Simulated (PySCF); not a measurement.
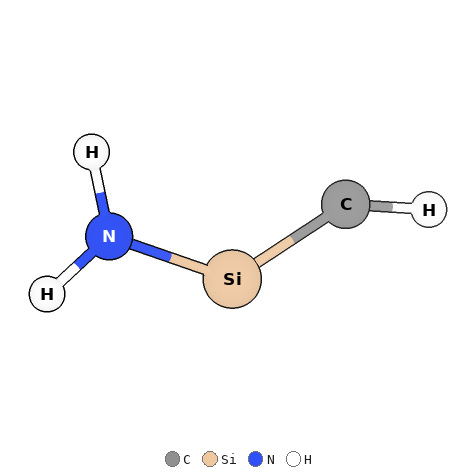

The computed structure is the end point of a PBE0-D4/def2-TZVP optimisation. No frequency run is at hand to confirm it as a minimum. Level of theory: RHF-CCSD(T), frozen core/def2-TZVPP, density fitting (PySCF 2.14.0).

> What is the T1 diagnostic?

0.039.

The CCSD(T)/def2-TZVPP run behind this (6 atoms in its input) took 79 s of wall time on 2 threads of virtual AMD Turin. The host was shared with other jobs, which can slow a run.
